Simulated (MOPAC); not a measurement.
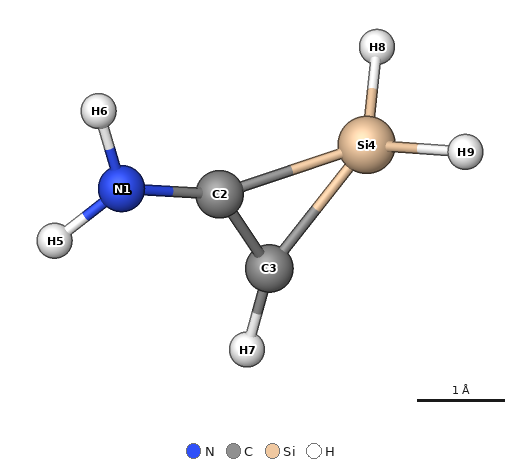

The structure (ball-and-stick view, seen at a tilt; atoms are numbered from 1 in the order of the input). Bond lengths as drawn: C–C 1.35 Å, C–H 1.07 Å, C–N 1.36 Å, C–Si 1.85 to 1.87 Å, H–N 1.01 Å and H–Si 1.46 Å.

## C$_{2}$H$_{5}$NSi: polarizability calculation

- system: C$_{2}$H$_{5}$NSi, SMILES NC1=C[SiH2]1
- method: PM6-DH2X, closed shell, dispersion DH2X (MOPAC 23.2.5)

The geometry comes from this level: GFN2-xTB.

Log
```
MOPAC v23.2.5
PM6-DH2X CALCULATION RESULTS

 *  POLAR      - CALCULATE FIRST, SECOND AND THIRD-ORDER POLARIZABILITIES
POLAR(E=(0.0,0.25,0.5)) 1SCF PM6-DH2X THREADS=1 AUX(PRECISION=6)
 C2H5NSi charge 0

   ATOM   CHEMICAL          X               Y               Z
  NUMBER   SYMBOL      (ANGSTROMS)     (ANGSTROMS)     (ANGSTROMS)

     1       N          0.09295000  *   1.17723000  *  -1.22906000  *
     2       C          0.07348000  *   0.20517000  *  -0.28359000  *
     3       C          0.77532000  *  -0.90949000  *   0.02205000  *
     4      Si         -0.66936000  *  -0.72307000  *   1.15461000  *
     5       H          0.94271000  *   1.29990000  *  -1.76258000  *
     6       H         -0.42421000  *   2.02277000  *  -1.04995000  *
     7       H          1.64628000  *  -1.41328000  *  -0.35517000  *
     8       H         -0.52822000  *  -0.18174000  *   2.50423000  *
     9       H         -1.90895000  *  -1.47750000  *   0.99946000  *

          CARTESIAN COORDINATES

    NO.       ATOM           X           Y           Z

     1         N          0.0929      1.1772     -1.2291
     2         C          0.0735      0.2052     -0.2836
     3         C          0.7753     -0.9095      0.0221
     4        Si         -0.6694     -0.7231      1.1546
     5         H          0.9427      1.2999     -1.7626
     6         H         -0.4242      2.0228     -1.0499
     7         H          1.6463     -1.4133     -0.3552
     8         H         -0.5282     -0.1817      2.5042
     9         H         -1.9089     -1.4775      0.9995

           Empirical Formula: C2 H5 N Si  =     9 atoms

      MOLECULAR POINT GROUP   :   C1

      RHF CALCULATION, NO. OF DOUBLY OCCUPIED LEVELS = 11

          *********************************************
          *                                           *
          *                 WARNING                   *
          *                                           *
          *********************************************

          Dispersion parameters missing for Silicon

          *********************************************
          *                                           *
          *              END OF WARNING               *
          *                                           *
          *********************************************

 -------------------------------------------------------------------------------
 POLAR(E=(0.0,0.25,0.5)) 1SCF PM6-DH2X THREADS=1 AUX(PRECISION=6)
 C2H5NSi charge 0

     1SCF WAS SPECIFIED, SO BFGS WAS NOT USED
     SCF FIELD WAS ACHIEVED

                              PM6-DH2X CALCULATION

          FINAL HEAT OF FORMATION =         45.99187 KCAL/MOL =     192.43000 KJ/MOL

          COSMO AREA              =        116.74 SQUARE ANGSTROMS
          COSMO VOLUME            =        104.86 CUBIC ANGSTROMS

          IONIZATION POTENTIAL    =          8.399310 EV
          HOMO LUMO ENERGIES (EV) =         -8.399 -0.033
          NO. OF FILLED LEVELS    =         11
          MOLECULAR WEIGHT        =         71.1537         POINT GROUP:  C1

          MOLECULAR DIMENSIONS (Angstroms)

            Atom       Atom       Distance
            H     9    H     5     4.84508
            H     7    H     6     3.90643
            H     5    H     8     2.31493

          SCF CALCULATIONS        =          1

          WALL-CLOCK TIME         =      0.008 SECONDS
          COMPUTATION TIME        =      0.008 SECONDS

   ATOM   CHEMICAL          X               Y               Z
  NUMBER   SYMBOL      (ANGSTROMS)     (ANGSTROMS)     (ANGSTROMS)

     1       N          0.09295000  *   1.17723000  *  -1.22906000  *
     2       C          0.07348000  *   0.20517000  *  -0.28359000  *
     3       C          0.77532000  *  -0.90949000  *   0.02205000  *
     4      Si         -0.66936000  *  -0.72307000  *   1.15461000  *
     5       H          0.94271000  *   1.29990000  *  -1.76258000  *
     6       H         -0.42421000  *   2.02277000  *  -1.04995000  *
     7       H          1.64628000  *  -1.41328000  *  -0.35517000  *
     8       H         -0.52822000  *  -0.18174000  *   2.50423000  *
     9       H         -1.90895000  *  -1.47750000  *   0.99946000  *

                             CARTESIAN COORDINATES

   1    N        0.092950000     1.177230000    -1.229060000
   2    C        0.073480000     0.205170000    -0.283590000
   3    C        0.775320000    -0.909490000     0.022050000
   4   Si       -0.669360000    -0.723070000     1.154610000
   5    H        0.942710000     1.299900000    -1.762580000
   6    H       -0.424210000     2.022770000    -1.049950000
   7    H        1.646280000    -1.413280000    -0.355170000
   8    H       -0.528220000    -0.181740000     2.504230000
   9    H       -1.908950000    -1.477500000     0.999460000

           Empirical Formula: C2 H5 N Si  =     9 atoms

      MOLECULAR POINT GROUP   :   C1

                  EIGENVALUES
 -31.73314 -26.14744 -18.99658 -18.24511 -16.75441 -14.80662 -12.69584 -11.48397
 -10.72151  -9.25629  -8.39931  -0.03255   0.47953   0.86854   0.96606   2.15242
   2.27242   3.05746   3.63357   3.79443   4.64663   4.66837   6.10694   6.54736
   7.08769   7.29765

              NET ATOMIC CHARGES AND DIPOLE CONTRIBUTIONS

  ATOM NO.   TYPE          CHARGE      No. of ELECS.   s-Pop       p-Pop       d-Pop
    1          N          -0.449798        5.4498     1.46487     3.98493
    2          C          -0.000562        4.0006     1.11755     2.88301
    3          C          -0.525652        4.5257     1.13082     3.39483
    4         Si           0.322684        3.6773     1.17060     1.80502     0.70169
    5          H           0.231433        0.7686     0.76857
    6          H           0.243939        0.7561     0.75606
    7          H           0.168577        0.8314     0.83142
    8          H           0.003718        0.9963     0.99628
    9          H           0.005661        0.9943     0.99434
 DIPOLE           X         Y         Z       TOTAL
 POINT-CHG.    -1.373     1.259     0.985     2.107
 HYBRID         0.865     0.373    -0.338     1.001
 SUM           -0.508     1.632     0.647     1.827

          ATOMIC ORBITAL ELECTRON POPULATIONS

     Atom    s        px        py        pz      x^2-y^2     xz        z^2       yz        xy
    1  N   1.46487   1.35510   1.23508   1.39474
    2  C   1.11755   1.07504   0.89122   0.91675
    3  C   1.13082   1.12746   1.08690   1.18047
    4 Si   1.17060   0.62864   0.53658   0.63980   0.10556   0.05858   0.23783   0.15957   0.14016
    5  H   0.76857
    6  H   0.75606
    7  H   0.83142
    8  H   0.99628
    9  H   0.99434

          MOLECULAR WEIGHT =   71.15

          ROTATIONAL CONSTANTS IN CM(-1)

          A =    0.53297330   B =    0.14041323   C =    0.11580662

           PRINCIPAL MOMENTS OF INERTIA IN UNITS OF 10**(-40)*GRAM-CM**2

          A =       52.5219   B =      199.3598   C =      241.7198

 ROTATION MATRIX FOR ORIENTATION OF MOLECULE:

         0.270680   -0.780440    0.563600
         0.595962    0.595629    0.538569
        -0.756017    0.190104    0.626337

          CARTESIAN COORDINATES

    NO.       ATOM         X         Y         Z

     1         N        1.9173    0.3794   -0.0416
     2         C        0.6180   -0.0046    0.0161
     3         C       -0.0874   -1.1582    0.0028
     4        Si       -1.2236    0.2956   -0.0017
     5         H        2.6238   -0.3121    0.1692
     6         H        2.1459    1.3207    0.2345
     7         H        0.1333   -2.2097   -0.0140
     8         H       -1.8831    0.7645    1.2147
     9         H       -1.8914    0.7842   -1.2038

 ENERGY OF "REORIENTED" SYSTEM WITHOUT FIELD:       45.9918745262

  NFREQ=  3  IWFLB=  0  IBET=  1  IGAM=  1
  ATOL= 0.10000D-02  BTOL= 0.10000D-02    MAXITU=  500    MAXITA=  150

 CALCULATION OF STATIC FIELD QUANTITIES

 +++++ ALPHA AT       0.00000 EV.

                           COMPONENTS OF ALPHA

                     *X           *Y           *Z
           *=X:      77.1080       7.9674       4.5467
           *=Y:      -0.7727      61.4352       4.7967
           *=Z:      -0.0353      -0.6617      41.9519

  ISOTROPIC AVERAGE ALPHA =      60.16502 A.U. =      8.91554 ANG.**3

 +++++ BETA (SECOND HARMONIC GENERATION) AT       0.00000 EV.

                              COMPONENTS OF BETA
            *XX         *XY         *YY         *XZ         *YZ         *ZZ
   *=X   121.81154   -38.40240    33.86609    13.77738    -6.48237    19.11426
   *=Y   -63.79326    25.22247    -3.91307    -6.31714     9.21298   -14.38479
   *=Z   -21.97271   -13.88007    -9.24839    18.80902   -13.96638    -3.66474

 AVERAGE BETAX(SHG) VALUE AT   0.00000 EV =        101.2956 a.u. =  0.875135E-30 ESU
 AVERAGE BETAY(SHG) VALUE AT   0.00000 EV =        -38.9310 a.u. = -0.336341E-30 ESU
 AVERAGE BETAZ(SHG) VALUE AT   0.00000 EV =          0.7531 a.u. =  0.650617E-32 ESU

 AVERAGE BETA (SHG) VALUE AT   0.00000 EV =        108.5218 a.u. =  0.937565E-30 ESU
   (1 a.u. = 8.639418X10-33 esu)

 +++++ ALPHA AT       0.00000 EV.

                           COMPONENTS OF ALPHA

                     *X           *Y           *Z
           *=X:      77.6433       8.3476       4.7121
           *=Y:      -1.9894      61.0606       4.5934
           *=Z:       0.2783      -0.5906      41.9864

  ISOTROPIC AVERAGE ALPHA =      60.23009 A.U. =      8.92518 ANG.**3

 GAMMA (THIRD HARMONIC GENERATION) AT    0.00000 EV.

 GAMMA(X,X,X,X) =         13180.38477
 GAMMA(Y,Y,Y,Y) =           202.36680
 GAMMA(Z,Z,Z,Z) =           134.97787
 GAMMA(X,X,Y,Y) =          2276.92560
 GAMMA(X,X,Z,Z) =           399.59101
 GAMMA(Y,Y,X,X) =          2336.38556
 GAMMA(Y,Y,Z,Z) =            62.98901
 GAMMA(Z,Z,X,X) =           748.58706
 GAMMA(Z,Z,Y,Y) =           238.66843

 AVERAGE GAMMA VALUE AT    0.00000 =          3916.17522 a.u. =         1972.46099 ESU (X10-39)

 CALCULATION FOR A FREQUENCY OF    0.25000 EV  =       0.00919 A.U.
                  WAVELENGTH OF    4959.37 NM  =    2016.38525 CM(-1)

 +++++ ALPHA AT       0.25000 EV.

                           COMPONENTS OF ALPHA

                     *X           *Y           *Z
           *=X:      78.5117       8.6663       4.9274
           *=Y:       1.1658      62.1603       5.1827
           *=Z:      -0.1394      -0.7101      41.9548

  ISOTROPIC AVERAGE ALPHA =      60.87561 A.U. =      9.02083 ANG.**3

 +++++ BETA (SECOND HARMONIC GENERATION) AT       0.25000 EV.

                              COMPONENTS OF BETA
            *XX         *XY         *YY         *XZ         *YZ         *ZZ
   *=X   170.83477   -28.25579    39.10192    11.78008    -6.13298    18.45558
   *=Y   -73.00533    24.84144    -3.50811   -14.40818     7.64294   -15.92519
   *=Z   -30.66485   -27.38203   -17.73591    18.63098   -15.66904    -3.56280

 AVERAGE BETAX(SHG) VALUE AT   0.25000 EV =        131.4013 a.u. =  0.113523E-29 ESU
 AVERAGE BETAY(SHG) VALUE AT   0.25000 EV =        -37.4609 a.u. = -0.323640E-30 ESU
 AVERAGE BETAZ(SHG) VALUE AT   0.25000 EV =         -4.0486 a.u. = -0.349777E-31 ESU

 AVERAGE BETA (SHG) VALUE AT   0.25000 EV =        136.6968 a.u. =  0.118098E-29 ESU
   (1 a.u. = 8.639418X10-33 esu)

 +++++ ALPHA AT       0.75000 EV.

                           COMPONENTS OF ALPHA

                     *X           *Y           *Z
           *=X:      78.1531       8.2129       4.6830
           *=Y:      -1.8841      61.4318       4.7126
           *=Z:       0.2810      -0.5686      42.0770

  ISOTROPIC AVERAGE ALPHA =      60.55394 A.U. =      8.97317 ANG.**3

 GAMMA (THIRD HARMONIC GENERATION) AT    0.25000 EV.

 GAMMA(X,X,X,X) =         11708.74624
 GAMMA(Y,Y,Y,Y) =           -12.28495
 GAMMA(Z,Z,Z,Z) =           155.51899
 GAMMA(X,X,Y,Y) =          1762.16605
 GAMMA(X,X,Z,Z) =           500.72985
 GAMMA(Y,Y,X,X) =          2100.63636
 GAMMA(Y,Y,Z,Z) =            63.78046
 GAMMA(Z,Z,X,X) =           822.28728
 GAMMA(Z,Z,Y,Y) =           221.55689

 AVERAGE GAMMA VALUE AT    0.25000 =          3464.62743 a.u. =         1745.02979 ESU (X10-39)

 CALCULATION FOR A FREQUENCY OF    0.50000 EV  =       0.01837 A.U.
                  WAVELENGTH OF    2479.68 NM  =    4032.77050 CM(-1)

 +++++ ALPHA AT       0.50000 EV.

                           COMPONENTS OF ALPHA

                     *X           *Y           *Z
           *=X:      78.5812       8.5617       4.8851
           *=Y:       1.1090      62.2330       5.1856
           *=Z:      -0.1447      -0.7015      41.9869

  ISOTROPIC AVERAGE ALPHA =      60.93371 A.U. =      9.02944 ANG.**3

 +++++ BETA (SECOND HARMONIC GENERATION) AT       0.50000 EV.

                              COMPONENTS OF BETA
            *XX         *XY         *YY         *XZ         *YZ         *ZZ
   *=X   169.86112   -30.69457    39.71116    11.33218    -5.49443    19.38024
   *=Y   -74.37774    25.58090    -2.25889   -14.19643     8.34396   -15.45977
   *=Z   -31.56550   -27.31162   -17.45825    18.76363   -15.82941    -3.75969

 AVERAGE BETAX(SHG) VALUE AT   0.50000 EV =        131.4728 a.u. =  0.113585E-29 ESU
 AVERAGE BETAY(SHG) VALUE AT   0.50000 EV =        -37.9324 a.u. = -0.327714E-30 ESU
 AVERAGE BETAZ(SHG) VALUE AT   0.50000 EV =         -4.1901 a.u. = -0.362001E-31 ESU

 AVERAGE BETA (SHG) VALUE AT   0.50000 EV =        136.8996 a.u. =  0.118273E-29 ESU
   (1 a.u. = 8.639418X10-33 esu)

 +++++ ALPHA AT       1.50000 EV.

                           COMPONENTS OF ALPHA

                     *X           *Y           *Z
           *=X:      78.8790       8.3395       4.8463
           *=Y:      -1.7524      62.0078       4.9925
           *=Z:       0.3282      -0.5429      42.2124

  ISOTROPIC AVERAGE ALPHA =      61.03310 A.U. =      9.04417 ANG.**3

 GAMMA (THIRD HARMONIC GENERATION) AT    0.50000 EV.

 GAMMA(X,X,X,X) =         12006.17090
 GAMMA(Y,Y,Y,Y) =            13.46555
 GAMMA(Z,Z,Z,Z) =           177.37428
 GAMMA(X,X,Y,Y) =          1853.75676
 GAMMA(X,X,Z,Z) =           528.80555
 GAMMA(Y,Y,X,X) =          2170.37254
 GAMMA(Y,Y,Z,Z) =            73.80926
 GAMMA(Z,Z,X,X) =           845.99959
 GAMMA(Z,Z,Y,Y) =           233.13273

 AVERAGE GAMMA VALUE AT    0.50000 =          3580.57743 a.u. =         1803.43036 ESU (X10-39)

 *                    *
 * JOB ENDED NORMALLY *
 *                    *

 TOTAL JOB TIME:             0.04 SECONDS

 == MOPAC DONE ==
```

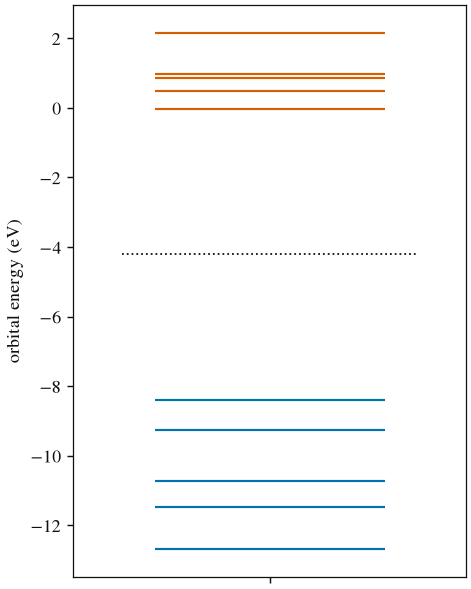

Orbital energies near the frontier; the dotted line parts filled from empty levels, and levels within 0.02 eV of each other stand side by side. Highest filled −8.40 eV, lowest empty −0.03 eV, 8.37 eV apart.

This output came from the following input.

The input (run.mop)
```
POLAR(E=(0.0,0.25,0.5)) 1SCF PM6-DH2X THREADS=1 AUX(PRECISION=6)
C2H5NSi charge 0

N 0.092950 1 1.177230 1 -1.229060 1
C 0.073480 1 0.205170 1 -0.283590 1
C 0.775320 1 -0.909490 1 0.022050 1
Si -0.669360 1 -0.723070 1 1.154610 1
H 0.942710 1 1.299900 1 -1.762580 1
H -0.424210 1 2.022770 1 -1.049950 1
H 1.646280 1 -1.413280 1 -0.355170 1
H -0.528220 1 -0.181740 1 2.504230 1
H -1.908950 1 -1.477500 1 0.999460 1
```

Run as:
```bash
mopac run.mop
```

Key numbers

| quantity | value |
| --- | --- |
| outcome | converged |
| heat of formation | 45.99 kcal/mol |
| basis functions | 26 |
| HOMO | −8.40 eV |
| LUMO | −0.03 eV |
| dipole moment | 1.83 D |
| hardware | 1 thread of Arm Neoverse V2, 24 GiB of memory available, shared host |
| peak memory | 0.12 GiB |

MOPAC's energies along a path are heats of formation.
